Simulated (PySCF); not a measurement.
Geometry relaxation of C5H12S

System: C5H12S, SMILES CCCCSC.
Method: PBE0-D3(BJ)/def2-SVP geometry optimisation from a GFN2-xTB Hessian, gas phase (PySCF 2.14.0).

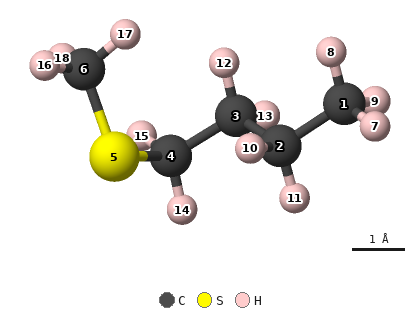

**Figure 1.** The starting structure (ball-and-stick view, seen at a tilt; atoms are numbered from 1 in the order of the input). Bond lengths as drawn: C–C 1.52 to 1.53 Å, C–H 1.08 to 1.09 Å and C–S 1.82 Å.

## Results in brief

```csv
quantity,value
outcome,converged
total energy,−595.313368 hartree
hardware,"1 CPU thread, shared host"
wall time,29 s
peak memory,0.58 GiB
```

## The input
```
{"job": {"kind": "geom", "xc": "PBE0", "basis": "def2-SVP", "d3": "d3bj", "grid": 1, "maxiter": 40}, "charge": 0, "multiplicity": 1}
C      2.279607     1.033438     0.278554
C      1.326163    -0.149884     0.177993
C      0.446257    -0.065476    -1.066153
C     -0.546492    -1.215193    -1.150265
S     -1.741668    -1.257707     0.227630
C     -2.778814     0.169670    -0.199254
H      2.898815     0.948255     1.168065
H      1.726141     1.968590     0.335163
H      2.932163     1.075091    -0.591246
H      0.687790    -0.182608     1.063167
H      1.898420    -1.079879     0.149477
H     -0.090236     0.886395    -1.069018
H      1.073040    -0.090816    -1.962105
H     -0.030256    -2.173303    -1.093515
H     -1.122129    -1.176421    -2.076247
H     -3.608860     0.167982     0.499120
H     -2.211665     1.089745    -0.093072
H     -3.147035     0.058440    -1.215420
```

The first line tells a small driver script what to run in PySCF; the rest is the geometry in Å.

Launch command:
```bash
OMP_NUM_THREADS=1 python <driver script> task.json out
```

## Output
```
step      E/eV     max force
  0    -16199.24194   0.9053
  1    -16199.29956   0.1991
  2    -16199.30196   0.0422
  3    -16199.30188   0.0494
  4    -16199.30186   0.0239
```

## Trajectory as extended XYZ (Å, eV, eV/Å), 5 frames, from step=0 to step=4
```
18
Properties=species:S:1:pos:R:3:forces:R:3 step=0 energy=-16199.24194
C     2.2796    1.0334    0.2786   -0.3350  -0.5900   0.0450
C     1.3262   -0.1499    0.1780    0.1020   0.7150  -0.5010
C     0.4463   -0.0655   -1.0662    0.0330  -0.6360   0.5530
C    -0.5465   -1.2152   -1.1503   -0.2740   0.5800   0.4830
S    -1.7417   -1.2577    0.2276   -0.1270  -0.1110  -0.0410
C    -2.7788    0.1697   -0.1993    0.6500  -0.6190   0.1180
H     2.8988    0.9483    1.1681    0.3170   0.0640   0.3560
H     1.7261    1.9686    0.3352   -0.1780   0.4310   0.0240
H     2.9322    1.0751   -0.5912    0.3220   0.1020  -0.3400
H     0.6878   -0.1826    1.0632   -0.2110  -0.1220   0.2540
H     1.8984   -1.0799    0.1495    0.1490  -0.3710   0.0480
H    -0.0902    0.8864   -1.0690   -0.1380   0.3400  -0.0940
H     1.0730   -0.0908   -1.9621    0.1930   0.0960  -0.3150
H    -0.0303   -2.1733   -1.0935    0.1510  -0.3690  -0.0660
H    -1.1221   -1.1764   -2.0762   -0.1190  -0.1090  -0.3760
H    -3.6089    0.1680    0.4991   -0.3810   0.0510   0.2730
H    -2.2117    1.0897   -0.0931    0.0960   0.4860   0.0010
H    -3.1470    0.0584   -1.2154   -0.2510   0.0620  -0.4230
18
Properties=species:S:1:pos:R:3:forces:R:3 step=1 energy=-16199.29956
C     2.2924    1.0402    0.2792    0.0540   0.1100  -0.0030
C     1.3362   -0.1333    0.1816   -0.0520  -0.1560   0.0760
C     0.4397   -0.0826   -1.0453   -0.0020   0.1260  -0.0740
C    -0.5633   -1.2219   -1.1445   -0.0170  -0.1670  -0.1070
S    -1.8032   -1.3180    0.1802    0.0710   0.0790  -0.0180
C    -2.7745    0.1532   -0.1979   -0.1640   0.0230  -0.0740
H     2.9290    0.9739    1.1757   -0.0250  -0.0070  -0.0250
H     1.7458    1.9974    0.3328    0.0230  -0.0360  -0.0020
H     2.9600    1.0942   -0.5976   -0.0230  -0.0040   0.0260
H     0.6954   -0.1807    1.0800    0.0330   0.0010  -0.0290
H     1.9065   -1.0819    0.1693   -0.0360   0.0530   0.0090
H    -0.0958    0.8857   -1.0713    0.0370  -0.0530  -0.0050
H     1.0633   -0.0962   -1.9603   -0.0480  -0.0040   0.0470
H    -0.0420   -2.1951   -1.0995   -0.0370   0.0630  -0.0030
H    -1.0967   -1.1954   -2.1130    0.0580   0.0110   0.0900
H    -3.6069    0.1830    0.5228    0.0660  -0.0050  -0.0440
H    -2.1946    1.0832   -0.0922    0.0010  -0.0410   0.0120
H    -3.2002    0.1007   -1.2170    0.0610   0.0090   0.1250
18
Properties=species:S:1:pos:R:3:forces:R:3 step=2 energy=-16199.30196
C     2.2911    1.0396    0.2794    0.0070   0.0180  -0.0030
C     1.3293   -0.1326    0.1805    0.0080  -0.0230   0.0080
C     0.4451   -0.0831   -1.0565   -0.0090   0.0180  -0.0140
C    -0.5606   -1.2224   -1.1518    0.0210   0.0060   0.0040
S    -1.7822   -1.3020    0.1886   -0.0170  -0.0260   0.0070
C    -2.7758    0.1546   -0.1894    0.0260   0.0330  -0.0040
H     2.9185    0.9735    1.1815   -0.0060   0.0000  -0.0070
H     1.7485    1.9985    0.3234    0.0070  -0.0120   0.0000
H     2.9656    1.0851   -0.5916   -0.0070  -0.0010   0.0100
H     0.6821   -0.1708    1.0730    0.0020  -0.0010  -0.0060
H     1.8949   -1.0823    0.1792   -0.0100   0.0150   0.0030
H    -0.0872    0.8849   -1.0925    0.0100  -0.0160   0.0000
H     1.0742   -0.1058   -1.9652   -0.0020   0.0000   0.0040
H    -0.0437   -2.1956   -1.1082   -0.0060   0.0090   0.0020
H    -1.1011   -1.1926   -2.1122   -0.0010  -0.0010  -0.0060
H    -3.6145    0.1603    0.5206   -0.0030  -0.0010   0.0000
H    -2.2112    1.0913   -0.0640   -0.0100  -0.0190  -0.0010
H    -3.1818    0.1057   -1.2119   -0.0080  -0.0020   0.0040
18
Properties=species:S:1:pos:R:3:forces:R:3 step=3 energy=-16199.30188
C     2.2809    1.0425    0.2809   -0.0040  -0.0080   0.0020
C     1.3185   -0.1300    0.1825    0.0100   0.0140  -0.0140
C     0.4450   -0.0867   -1.0629   -0.0060  -0.0100   0.0170
C    -0.5580   -1.2280   -1.1627   -0.0080   0.0140   0.0070
S    -1.7838   -1.3177    0.1745   -0.0180   0.0290  -0.0070
C    -2.7620    0.1577   -0.1800    0.0020  -0.0400  -0.0290
H     2.9001    0.9820    1.1888   -0.0010   0.0030  -0.0020
H     1.7392    2.0019    0.3129    0.0020  -0.0030   0.0000
H     2.9627    1.0802   -0.5844   -0.0010   0.0010   0.0040
H     0.6640   -0.1610    1.0696   -0.0030  -0.0040   0.0010
H     1.8828   -1.0799    0.1927   -0.0040   0.0030   0.0020
H    -0.0874    0.8802   -1.1082    0.0030  -0.0030   0.0000
H     1.0818   -0.1132   -1.9657    0.0040   0.0010  -0.0050
H    -0.0396   -2.1997   -1.1194    0.0050  -0.0070   0.0000
H    -1.0955   -1.1971   -2.1248    0.0000   0.0000  -0.0080
H    -3.5904    0.1706    0.5421    0.0020  -0.0030   0.0010
H    -2.1819    1.0839   -0.0558    0.0050   0.0040   0.0000
H    -3.1852    0.1206   -1.1971    0.0140   0.0080   0.0310
18
Properties=species:S:1:pos:R:3:forces:R:3 step=4 energy=-16199.30186
C     2.2781    1.0436    0.2799   -0.0020  -0.0050   0.0020
C     1.3166   -0.1293    0.1823   -0.0020   0.0080  -0.0050
C     0.4437   -0.0885   -1.0634    0.0030  -0.0060   0.0070
C    -0.5584   -1.2303   -1.1638   -0.0070   0.0000  -0.0020
S    -1.7865   -1.3214    0.1712   -0.0030   0.0210  -0.0110
C    -2.7574    0.1589   -0.1779    0.0040  -0.0120  -0.0060
H     2.8959    0.9856    1.1889    0.0000   0.0010   0.0000
H     1.7360    2.0028    0.3090   -0.0010   0.0010   0.0000
H     2.9614    1.0799   -0.5842    0.0010   0.0010   0.0010
H     0.6612   -0.1602    1.0688   -0.0010  -0.0010   0.0010
H     1.8811   -1.0788    0.1944    0.0010  -0.0020   0.0000
H    -0.0891    0.8780   -1.1102   -0.0010   0.0030   0.0000
H     1.0812   -0.1151   -1.9659    0.0010   0.0010  -0.0010
H    -0.0391   -2.2017   -1.1191    0.0030  -0.0030  -0.0010
H    -1.0938   -1.2006   -2.1274    0.0020   0.0010   0.0030
H    -3.5897    0.1682    0.5396   -0.0030   0.0000   0.0010
H    -2.1755    1.0829   -0.0423   -0.0010  -0.0070  -0.0020
H    -3.1747    0.1323   -1.1972    0.0080   0.0020   0.0130
```

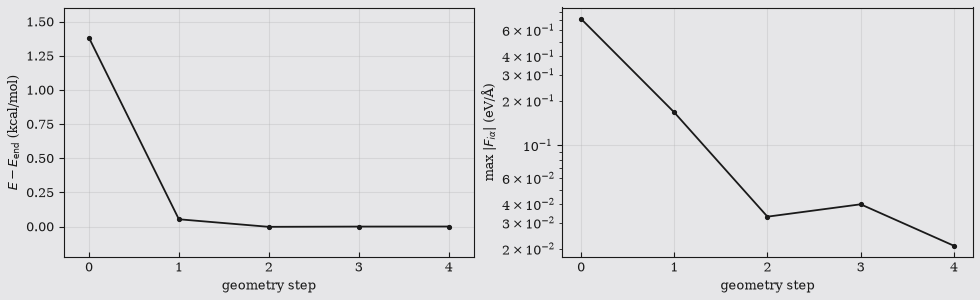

**Figure 2.** Progress of the relaxation, step by step (steps are counted from 0).

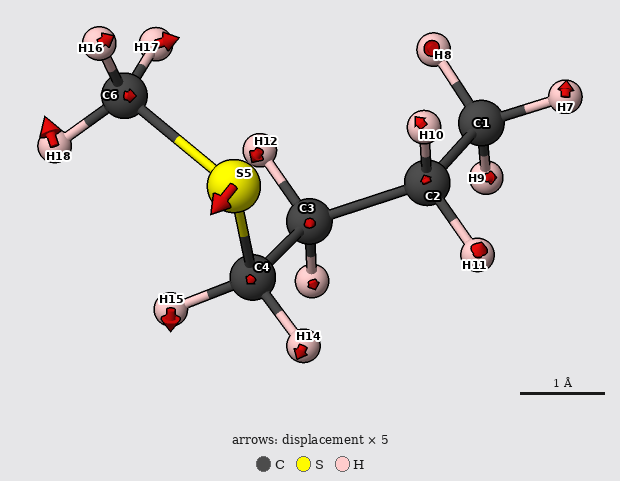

**Figure 3.** The starting structure with the displacements as red arrows, magnified 5 times (ball-and-stick view, seen at a tilt). The two geometries are laid on each other by the best rigid fit. The atom that moves furthest after the best rigid fit is S5 (0.096 Å). Largest moves by element: S 0.096 Å, H 0.081 Å, C 0.032 Å. Among the contacts that change: C6–H16 1.085 → 1.099 Å, C1–H7 1.087 → 1.101 Å, C3–H13 1.094 → 1.105 Å, S5–C6 1.815 → 1.804 Å. Among the angles that change: H14–C4–H15 109.0° → 106.7°, S5–C6–H17 110.2° → 112.4°, H12–C3–H13 107.4° → 105.3°. The energy falls by 1.38 kcal/mol in 4 geometry steps. Largest force component: 0.71 eV/Å at the start, 0.021 eV/Å at the end. (Atoms are counted from 1 in the order of the input.)

Hardware used: one thread of Intel Xeon 6975P-C. The machine was shared with other jobs.
